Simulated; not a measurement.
**Run report: ZrAs, single-point calculation**

ZrAs (P-6m2, 2 atoms in the cell), computed with DFT, r2SCAN, plane waves, PAW, spin-polarised.

The structure was built on a prototype by a generator; it need not be a known phase. Figures and captions count atoms from 1; the log counts them from 0 in places.

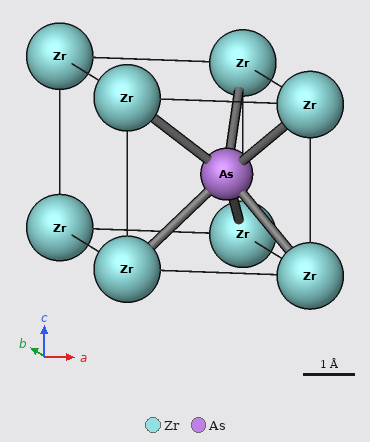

**Figure 1.** The input geometry (ball-and-stick view of the cell of the calculation, seen slightly off an axis). An atom can appear more than once, as a periodic image.

**Input file**
```yaml
crystal:
  lattice:
    - [3.688372448008, 0.0, 0.0]
    - [-1.844186224004, 3.194224238593, 0.0]
    - [0.0, 0.0, 3.517708411]
  atoms:
    - { symbol: Zr, position: [-3.700743415525e-17, 0.0, 0.0], spin: 0.2 }
    - { symbol: As, position: [0.6666666666667, 0.3333333333333, 0.5], spin: 0.2 }
basis:
  ecutwfc: 500
  ecutrho_ratio: 9
kpoints:
  mp_grid: { grid: [10, 10, 10] }
hamiltonian:
  xc: r2scan
  pseudopotentials: { kind: paw, source: dft }
scf:
  occupations: { method: gaussian, width: 0.05 }
output:
  forces: true
  stress: true
  write_density: true
  write_potential: true
  elf: true
  volumetric_format: npy
magnetization:
  spin_polarized: true
```

Machine: 2 threads of Arm Neoverse V2, 24 GiB of memory available, shared host.

Run as:
```bash
dft run input.yaml --threads 2 --pin off --max-ram 2662MiB --backend cpu --events-out ev --progress --plain --runs-dir out
```

**The program's output**
```
Warning: basis.ecutwfc = 500 eV is below the records' recommended 600 eV, and the density's cutoff is lower with it unless basis.ecutrho_ratio is high enough to keep the records' density cutoff: compare with a run at a higher cutoff
Engine: dft, aarch64-unknown-linux-gnu
Pseudopotentials: kind: paw
Pseudopotential: Zr, paw, valence charge 12, recommended cutoff 600 eV (meta_gga), Zr.paw
Pseudopotential: As, paw, valence charge 15, recommended cutoff 550 eV (normal), As.paw
Functional definition: r2SCAN
  parameter k0 = 0.174
  parameter k1 = 0.065
  parameter a1 = 4.9479
  exchange = r2scan_x(k0 = k0, k1 = k1, a1 = a1)
  correlation = r2scan_c
Crystal: 2 atoms, lattice volume = 41.444 Å³
Basis set: ecut = 500 eV, 1057 PW (Γ), exchange–correlation on 180×180×160 points (64 copies of the dense FFT grid, shifted against one another)
Bands: 18, of which v1, the nominal top of the filled ones, is band 14 counted from 1 (13 counted from 0)
Symmetry: 12 space group operations
Space group: P-6m2 (ITA 187), of the structure as read, at distance tolerance 3.5e-5 Å
Magnetic group: BNS 187.209 (UNI 1439), of the structure as read, at distance tolerance 3.5e-5 Å
k-points: 84 of 1000 (time reversal used)
Non-local potential: Zr, projectors of the file, l = 0: 3, l = 1: 3, l = 2: 3, l = 3: 2
Non-local potential: As, projectors of the file, l = 0: 2, l = 1: 2, l = 2: 3, l = 3: 1
PAW form: soft (Blöchl's): semilocal exchange-correlation on the pseudo side does not see the compensation charge
PAW frozen core: Zr, regenerated for the run's functional (the file was generated under x = pbe(κ = 0.804, μ = 0.2195149727645171), c = pbe(β = 0.06672455060314922))
PAW frozen core: As, regenerated for the run's functional (the file was generated under x = pbe(κ = 0.804, μ = 0.2195149727645171), c = pbe(β = 0.06672455060314922))
PAW one-centre angular grid: Zr, 590 points (default); XC on 215 of its mesh's 399 points in the sphere
PAW one-centre angular grid: As, 590 points (default); XC on 160 Gauss nodes
Initial density: superposition of atomic densities (chi_scale 0.1, normalization cell, long waves kept (reshape's long-wave potential 0.00 eV rms))
Starting moments: Σ|m| = 0.4 μB on 2 of 2 sites
Initial wavefunctions: pseudopotential atomic-orbital guess
Functional: x = r2scan, c = r2scan; τ floored in thin density (d = 2e-4 eV/Å³)
iter 1 solved again at ethr=2.58e-3 eV; its pass at ethr=3.10e-3 eV (dr2=6.96e-1 eV) is discarded
SCF iter   1: F=—  HF=-9062.299006 eV  |F-HF|=—  |Δ(HF+E_count)|=         —  Δρ=2.05e-2 (↑2.02e-2 ↓2.05e-2)  dr2=7.47e-1  dr2_τ=4.89e-3  dr2_m=4.59e-3  M=0.230 μB ∫|m|=0.232 μB  β_m=0.71  ethr=2.58e-3  ⟨swp⟩=2.0  Hψ=17991  notcnv=0
Mixer restart at iter 1: flushing history
preconditioner: auto → none  [metal: Δε(μ)=0.015 eV  Ē_g=7.686 eV  σ=0.050 eV  W_gap=0.16  n_scr=8 (ndim 8)  ℏωp=17.3 eV  f_vac=0.000  D(μ)=2.81/eV (n_scr^D=26)  sad-step TF]
SCF iter   2: F=—  HF=-9062.241626 eV  |F-HF|=—  |Δ(HF+E_count)|=   5.74e-2  Δρ=1.52e-2 (↑1.48e-2 ↓1.52e-2)  dr2=3.57e-1  dr2_τ=8.48e-4  dr2_m=1.45e-3  M=0.297 μB ∫|m|=0.298 μB  β_m=0.30  ethr=2.58e-3  ⟨swp⟩=2.0  Hψ=4372  notcnv=0  κ⁻¹=1.0e0(r=1)
SCF iter   3: F=—  HF=-9062.353196 eV  |F-HF|=—  |Δ(HF+E_count)|=   1.12e-1  Δρ=7.78e-3 (↑7.00e-3 ↓7.78e-3)  dr2=4.78e-2  dr2_τ=6.25e-4  dr2_m=7.29e-3  M=0.479 μB ∫|m|=0.489 μB  β_m=0.30  ethr=1.32e-3  ⟨swp⟩=2.3  Hψ=4905  notcnv=0  defer=4  κ⁻¹=6.7e-2(r=2)
SCF iter   4: F=—  HF=-9062.407185 eV  |F-HF|=—  |Δ(HF+E_count)|=         —  Δρ=5.82e-3 (↑5.14e-3 ↓5.82e-3)  dr2=8.86e-3  dr2_τ=1.42e-4  dr2_m=8.88e-3  M=0.593 μB ∫|m|=0.614 μB  β_m=0.30  ethr=1.77e-4  ⟨swp⟩=2.1  Hψ=4509  notcnv=0  defer=9
Mixer restart at iter 4: flushing history
SCF iter   5: F=—  HF=-9062.426933 eV  |F-HF|=—  |Δ(HF+E_count)|=   1.97e-2  Δρ=5.16e-3 (↑4.83e-3 ↓5.16e-3)  dr2=4.17e-3  dr2_τ=7.53e-5  dr2_m=8.16e-3  M=0.668 μB ∫|m|=0.688 μB  β_m=0.58  ethr=3.28e-5  ⟨swp⟩=2.0  Hψ=4094  notcnv=0  defer=9  κ⁻¹=1.0e0(r=1)
SCF iter   6: F=—  HF=-9062.465209 eV  |F-HF|=—  |Δ(HF+E_count)|=   3.83e-2  Δρ=2.12e-3 (↑1.91e-3 ↓2.12e-3)  dr2=5.60e-4  dr2_τ=1.67e-5  dr2_m=1.34e-3  M=0.770 μB ∫|m|=0.802 μB  β_m=1.00  ethr=1.54e-5  ⟨swp⟩=2.7  Hψ=6588  notcnv=0  defer=16  κ⁻¹=1.1e-1(r=2)
SCF iter   7: F=—  HF=-9062.472949 eV  |F-HF|=—  |Δ(HF+E_count)|=   7.74e-3  Δρ=1.01e-3 (↑7.68e-4 ↓1.01e-3)  dr2=2.84e-4  dr2_τ=2.07e-5  dr2_m=2.12e-4  M=0.815 μB ∫|m|=0.865 μB  β_m=1.00  ethr=2.07e-6  ⟨swp⟩=2.5  Hψ=6426  notcnv=0  defer=20  κ⁻¹=2.5e-2(r=3)
SCF iter   8: F=—  HF=-9062.473263 eV  |F-HF|=—  |Δ(HF+E_count)|=   3.14e-4  Δρ=3.53e-4 (↑3.14e-4 ↓3.53e-4)  dr2=8.20e-5  dr2_τ=2.25e-6  dr2_m=1.16e-5  M=0.829 μB ∫|m|=0.890 μB  β_m=1.00  ethr=1.05e-6  ⟨swp⟩=2.0  Hψ=5507  notcnv=0  defer=24  κ⁻¹=1.0e-2(r=4)
SCF iter   9: F=—  HF=-9062.472940 eV  |F-HF|=—  |Δ(HF+E_count)|=   3.23e-4  Δρ=1.75e-4 (↑1.75e-4 ↓1.38e-4)  dr2=1.41e-5  dr2_τ=3.81e-7  dr2_m=2.96e-6  M=0.832 μB ∫|m|=0.895 μB  β_m=1.00  ethr=3.04e-7  ⟨swp⟩=2.0  Hψ=5132  notcnv=0  defer=25  κ⁻¹=7.5e-4(r=5)
SCF iter  10: F=—  HF=-9062.472875 eV  |F-HF|=—  |Δ(HF+E_count)|=   6.50e-5  Δρ=7.35e-5 (↑7.35e-5 ↓6.34e-5)  dr2=1.13e-6  dr2_τ=1.96e-7  dr2_m=1.40e-6  M=0.830 μB ∫|m|=0.890 μB  β_m=1.00  ethr=5.21e-8  ⟨swp⟩=2.0  Hψ=4816  notcnv=0  defer=25  κ⁻¹=1.2e-4(r=6)
SCF iter  11: F=—  HF=-9062.472881 eV  |F-HF|=—  |Δ(HF+E_count)|=   6.19e-6  Δρ=2.38e-5 (↑2.38e-5 ↓2.19e-5)  dr2=3.02e-7  dr2_τ=1.13e-8  dr2_m=1.05e-7  M=0.829 μB ∫|m|=0.888 μB  β_m=1.00  ethr=4.18e-9  ⟨swp⟩=2.6  Hψ=5600  notcnv=0  defer=25  κ⁻¹=1.4e-5(r=7)
SCF iter  12: F=—  HF=-9062.472879 eV  |F-HF|=—  |Δ(HF+E_count)|=   1.48e-6  Δρ=8.16e-6 (↑8.16e-6 ↓6.98e-6)  dr2=2.27e-8  dr2_τ=1.38e-9  dr2_m=9.94e-9  M=0.829 μB ∫|m|=0.888 μB  β_m=1.00  ethr=1.12e-9  ⟨swp⟩=2.0  Hψ=5301  notcnv=0  defer=25  κ⁻¹=2.6e-6(r=8)
SCF iter  13: F=—  HF=-9062.472879 eV  |F-HF|=—  |Δ(HF+E_count)|=   9.51e-8  Δρ=2.79e-6 (↑2.79e-6 ↓2.07e-6)  dr2=3.89e-9  dr2_τ=6.21e-11  dr2_m=2.56e-10  M=0.829 μB ∫|m|=0.888 μB  β_m=1.00  ethr=8.42e-11  ⟨swp⟩=2.1  Hψ=5177  notcnv=0  defer=25  κ⁻¹=4.7e-7(r=8)
SCF iter  14: F=—  HF=-9062.472879 eV  |F-HF|=—  |Δ(HF+E_count)|=   6.35e-8  Δρ=2.14e-6 (↑2.14e-6 ↓1.63e-6)  dr2=1.22e-9  dr2_τ=1.23e-10  dr2_m=8.96e-10  M=0.829 μB ∫|m|=0.888 μB  β_m=1.00  ethr=1.44e-11  ⟨swp⟩=5.8  Hψ=16327  notcnv=0  κ⁻¹=1.0e-6(r=8)
SCF iter  15: F=-9062.472879 eV  HF=-9062.472879 eV  |F-HF|=1.29e-10  |Δ(HF+E_count)|=   4.71e-9  Δρ=4.05e-7 (↑4.05e-7 ↓3.60e-7)  dr2=1.50e-10  dr2_τ=2.38e-12  dr2_m=1.11e-11  M=0.829 μB ∫|m|=0.888 μB  ethr=4.54e-12  ⟨swp⟩=7.1  Hψ=14228  notcnv=0
SCF 1 converged in 15 iterations: F = -9062.472879 eV  dr2 = 1.50e-10
  greatest PAW one-centre occupation: 0.994 electrons in one spin orbital (limit 2), on the As atom at site 1 (counted from 0), in its partial waves of l = 2
```

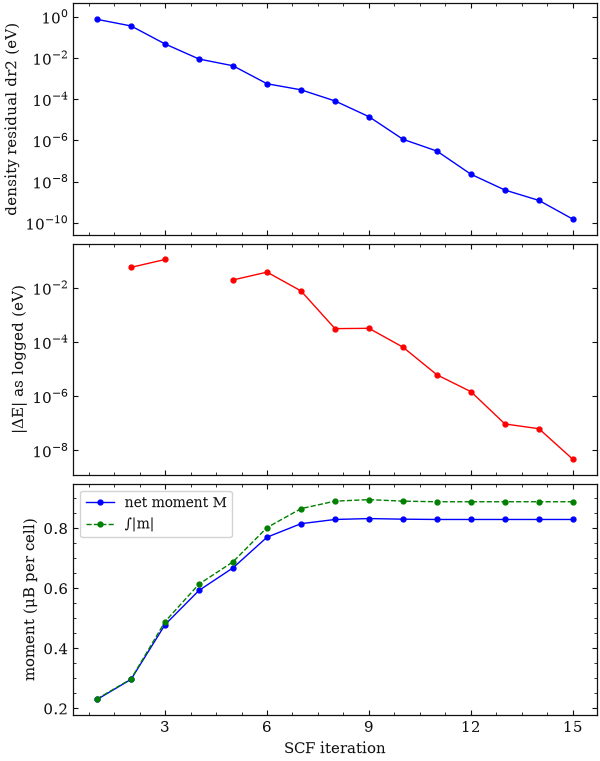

**Figure 2.** Convergence of the self-consistent field: density residual dr2, size of the energy change and magnetic moment against the SCF iteration. The residual falls at every step. The net moment goes from 0.2 to 0.8 μB per cell.

```
this state was not tested for a lower state beside it, because the mixer in use, unlike msr1, does not test its closes by its own steps (another_mixer; see scf.mixing.algorithm and scf.lower_state_search)
SCF converged after 15 iterations
Magnetization: 0.8290 μB (13.9145 up, 13.0855 down)
Absolute magnetization: 0.8845 μB (∫|ρ↑−ρ↓|, with the PAW one-centre terms)
Spin contamination: 0.0085 ħ² per cell (⟨S²⟩ above its minimum at these occupations)
Per-site moments (μB) at R_I (Å): [(0.3964994048055618, 1.1392967146701174), (-0.011262642448456133, 1.1392967146701174)]
Free energy (F): -9062.472879 eV
Harris-Foulkes:  -9062.472879 eV  (|F-HF|=1.29e-10)
Internal energy: -9062.472127 eV  (E = F + TS)
E sigma→0 (E₀):  -9062.472503 eV
Entropy (-TS):   -0.000752 eV (-0.376 meV/atom)
Fermi energy:    13.180265 eV
--- Per-component energies (eV) ---
  E_band       = -311.385087
  E_kinetic    = 524.708853
  E_local      = -3251.485572  (includes V_loc(G=0)·N_el)
  E_nonlocal   = 324.228853
  E_hartree    = 1138.848274
  E_xc         = -344.849810
  E_vxc        = -350.049920  (∫ρ·V_xc dr)
  E_paw        = -4728.579387  (= ΣΔE_a)
  E_vpaw       = 143.071492  (= ΣTr[D̂ρ^β])
  E_aug_tail   = 0.000002  (compensation charges beyond the density's cutoff)
  E_vtau       = 20.444408  (kinetic-family band-sum trace: ∫τ·v_τ [+ j·A + Jᵃ·Aᵃ] dr)
  E_ewald      = -2723.722363
  E_core_change = -1.620977  (= ΣΔE_core)
  E_smearing   = -0.000752  (= −TS)
  E_closure    = -0.000000  (closes the sum)
  Σ components = -9062.472879   (vs F -9062.472879, Δ=0.00e0)
--- Forces (eV/Å), atoms counted from 1 ---
  atom   1  Zr     0.00000000     0.00000000     0.00000000
  atom   2  As     0.00000000     0.00000000     0.00000000
  max |Σ_I F_I| component: 2.04e-16 eV/Å
--- Stress (GPa, compression-positive) ---
       -0.394260       0.000000       0.000000
        0.000000      -0.394260       0.000000
        0.000000       0.000000       2.245432
  P = ⅓ Tr σ = 0.4856 GPa (4.856 kbar)
--- Band table (eV; the first three rows and the last of 168) ---
  k-point 0 ↑: bands = ["-37.7791", "-22.4195", "-22.4195", "-22.4136", "-22.4009", "-22.4009", "-15.1025", "-15.1025", "-14.9716", "0.4908", "11.1866", "11.1866", "11.2322", "13.1889", "15.6544", "15.6544", "16.7321", "17.6752"]
  k-point 1 ↑: bands = ["-37.7774", "-22.4200", "-22.4200", "-22.4128", "-22.4008", "-22.4008", "-15.1000", "-15.1000", "-15.0000", "0.6192", "10.7388", "11.2635", "11.2635", "13.3701", "15.1865", "15.1865", "17.0252", "18.0073"]
  k-point 2 ↑: bands = ["-37.7729", "-22.4211", "-22.4211", "-22.4108", "-22.4004", "-22.4004", "-15.0933", "-15.0933", "-15.0735", "0.9829", "9.5921", "11.4764", "11.4764", "13.9660", "14.4161", "14.4161", "17.6304", "18.1418"]
  k-point 83 ↓: bands = ["-37.3991", "-22.4256", "-22.4191", "-22.4054", "-22.4020", "-22.3989", "-14.8408", "-14.7921", "-14.7331", "2.5954", "8.6753", "9.0200", "11.1321", "14.3194", "17.1702", "17.3311", "18.2504", "18.9672"]
```

**File rho_z.tsv**
```
# z_ang	rho[e/angstrom^3]	rho_spin[e/angstrom^3]
# format = dft-planar-average/11
# lattice	3.688372448	0.000000000	0.000000000
# lattice	-1.844186224	3.194224239	0.000000000
# lattice	0.000000000	0.000000000	3.517708411
# sites	2
# site	40	-0.000000000	0.000000000	0.000000000
# site	33	1.844186224	1.064741413	1.758854206
0.000000	7.493458e-1	5.463380e-2
0.087943	7.440823e-1	5.295361e-2
0.175885	7.262057e-1	4.858379e-2
0.263828	6.914391e-1	4.305205e-2
0.351771	6.376616e-1	3.773493e-2
0.439714	5.682432e-1	3.319179e-2
0.527656	4.919418e-1	2.926134e-2
0.615599	4.196894e-1	2.559095e-2
0.703542	3.606170e-1	2.201641e-2
0.791484	3.196898e-1	1.857367e-2
0.879427	2.977185e-1	1.534853e-2
0.967370	2.938676e-1	1.239918e-2
1.055313	3.105879e-1	9.762300e-3
1.143255	3.575711e-1	7.457284e-3
1.231198	4.501967e-1	5.491344e-3
1.319141	6.014486e-1	3.879959e-3
1.407083	8.106896e-1	2.649912e-3
1.495026	1.055341e0	1.812582e-3
1.582969	1.291132e0	1.329174e-3
1.670911	1.463468e0	1.107702e-3
1.758854	1.526832e0	1.048317e-3
1.846797	1.463468e0	1.107702e-3
1.934740	1.291132e0	1.329174e-3
2.022682	1.055341e0	1.812582e-3
2.110625	8.106896e-1	2.649912e-3
2.198568	6.014486e-1	3.879959e-3
2.286510	4.501967e-1	5.491344e-3
2.374453	3.575711e-1	7.457284e-3
2.462396	3.105879e-1	9.762300e-3
2.550339	2.938676e-1	1.239918e-2
2.638281	2.977185e-1	1.534853e-2
2.726224	3.196898e-1	1.857367e-2
2.814167	3.606170e-1	2.201641e-2
2.902109	4.196894e-1	2.559095e-2
2.990052	4.919418e-1	2.926134e-2
3.077995	5.682432e-1	3.319179e-2
3.165938	6.376616e-1	3.773493e-2
3.253880	6.914391e-1	4.305205e-2
3.341823	7.262057e-1	4.858379e-2
3.429766	7.440823e-1	5.295361e-2
```

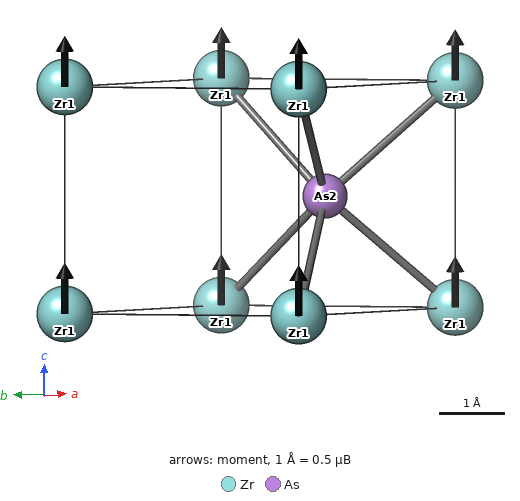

**Figure 3.** Magnetic moments of the sites as black arrows (ball-and-stick view of the cell of the calculation, seen at an oblique angle; atoms are numbered from 1 in the order of the input); small moments hardly show. The run is collinear, so the axis drawn is arbitrary. Site moments: Zr1 (0.40 μB). They are counted near the atoms and needn't add up to the moment of the cell.

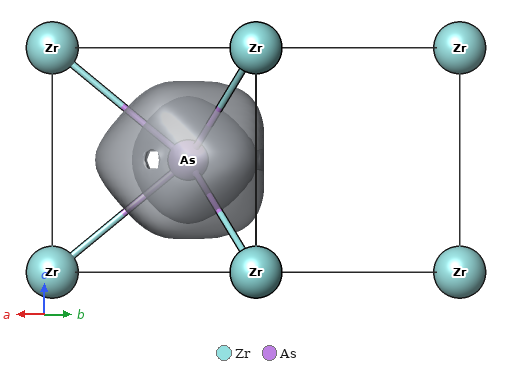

**Figure 4.** Isosurface of the electron localisation function at 0.6 (grey), seen along [110]. Only the valence region is drawn (cores and ρ < 0.01 e/Å³ removed). Sticks mark near contacts. The outline is the cell set on symmetry axes. Profiles from the grid: Zr–As (2.76 Å): the ELF is about 0.40 at the midpoint; a polar contact without a shared pair, in a metal. The fields are those of the smooth PAW valence density.

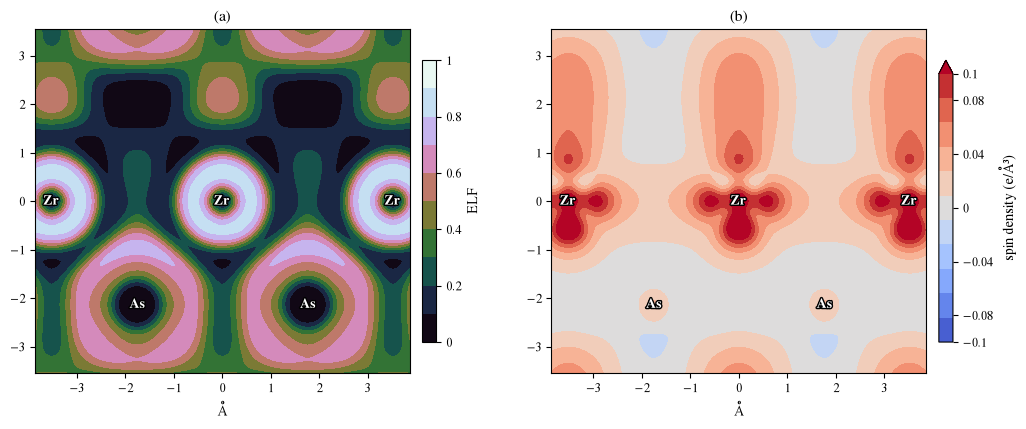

**Figure 5.** (a) electron localisation function; (b) spin density (up minus down) on the (110) plane of the conventional cell. Zr–As (2.76 Å): the ELF is about 0.40 at the midpoint; no shared pair; the contact is polar. The ELF has a maximum of about 0.55 in the space between the atoms. The strong features right at Zr lie inside the PAW spheres (semicore, d or f shells) and say nothing about bonding. The cell of the calculation (2 atoms) carries 0.8 μB net.

**Summary**

| quantity | value |
| --- | --- |
| outcome | converged |
| space group (tolerance 0.01 Å) | P-6m2 (187) |
| electrons treated | 27 |
| free energy | −9062.4729 eV |
| Fermi energy | 13.180 eV |
| net moment of the cell | 0.83 μB |
| integrated absolute moment | 0.88 μB |
| pressure | 0.49 GPa |
| largest force (length of the vector) | under 0.001 eV/Å |
| wall time | 35 s (CPU time 69 s) |
| peak memory | 0.88 GiB |

**Remarks**

Settings chosen away from the usual ones: basis.ecutrho_ratio = 9, hamiltonian.pseudopotentials = {"kind": "paw", "source": "dft"}, magnetization = {"spin_polarized": true}. The program warns: the cutoff is below the recommended one; the state was not tested for a lower one.
